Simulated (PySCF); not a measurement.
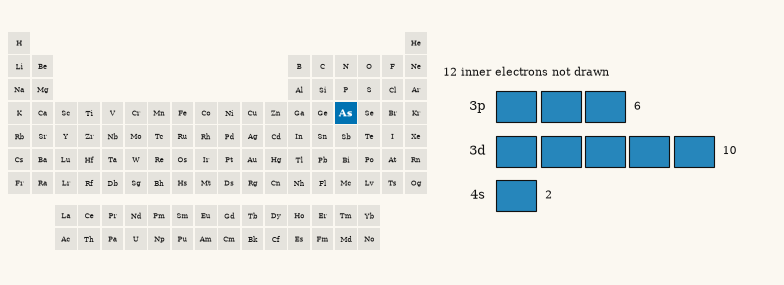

Fig. 1: Left, the place of arsenic in the periodic table; right, the outer shells of the nominal configuration: a box for each of the 2l + 1 orbitals, shaded by the share of the shell that is filled, with the electron count at the right.

Atomic calculation for As³⁺

As³⁺, configuration 1s2 2s2 2p6 3s2 3p6 3d10 4s2, multiplicity 1. Computed at this level: unrestricted HF, aug-cc-pVDZ-PP with ECP10, scalar-relativistic core potential (PySCF).

## The input
```python
from pyscf import gto, scf, dft, mp, cc
mol = gto.M(atom="As 0 0 0", charge=3, spin=0, symmetry="D2h",
            basis="aug-cc-pVDZ-PP",
            ecp="aug-cc-pVDZ-PP")
mf = scf.UHF(mol)
mf.irrep_nelec = {'Ag': (4, 4), 'B1g': (1, 1), 'B2g': (1, 1), 'B3g': (1, 1), 'B1u': (1, 1), 'B2u': (1, 1), 'B3u': (1, 1)}
mf.kernel()
```

The script is an equivalent of what the driver set up; the driver started from orbitals of its own, so the log can be shorter than this script's would be, and it computed the properties (radii, ⟨L²⟩, response) afterwards. It held the occupations shell by shell, which the script's counts by irreducible representation don't always enforce.

## Output (extracts)
```
damping factor = 0
level_shift factor = 0
DIIS = <class 'pyscf.scf.diis.CDIIS'>
diis_start_cycle = 1
diis_space = 10
diis_damp = 0
SCF conv_tol = 1e-09
SCF conv_tol_grad = None
number electrons alpha = 10  beta = 10
cycle= 1 E= -329.182384521058  delta_E= -1.36e-12  |g|= 3.44e-07  |ddm|= 4.54e-06
converged SCF energy = -329.182384521058  <S^2> = -7.1054274e-15  2S+1 = 1
```

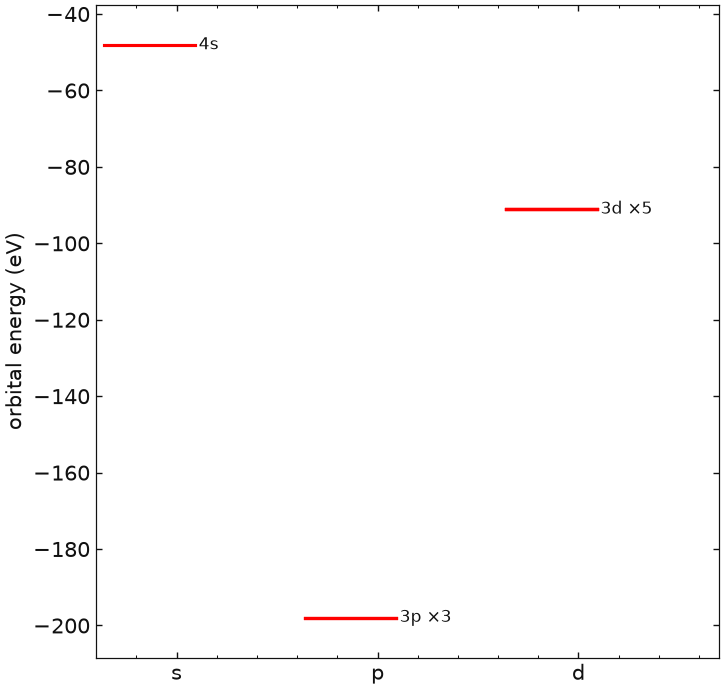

Fig. 2: Orbital energies of the mean field, from the top down to −197.9 eV, by angular momentum; ×n counts the orbitals under one label. The highest filled orbital is 4s at −48.1 eV, the lowest empty one p at −27.1 eV.

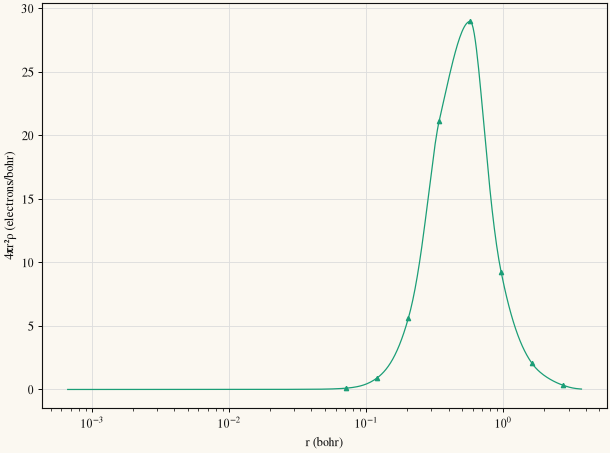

Fig. 3: Spherically averaged radial density 4πr²ρ of the mean field (valence electrons alone, under a core potential); markers are the stored points, which are sparse, and the line is a monotone interpolation between them. The largest stored value is 29.0 electrons/bohr at r = 0.58 bohr. Root-mean-square radii of the shells: 3s 0.641, 3p 0.668, 3d 0.737, 4s 1.89 bohr.

## Key numbers

```
                                                quantity                      value
                                                 outcome                  converged
total energy (valence electrons, under a core potential)        −329.182385 hartree
                                   static polarisability                 7.67 bohr³
                                     C₆ of the like pair         22.9 hartree bohr⁶
                                          SCF iterations                          1
                                                hardware  1 CPU thread, shared host
```
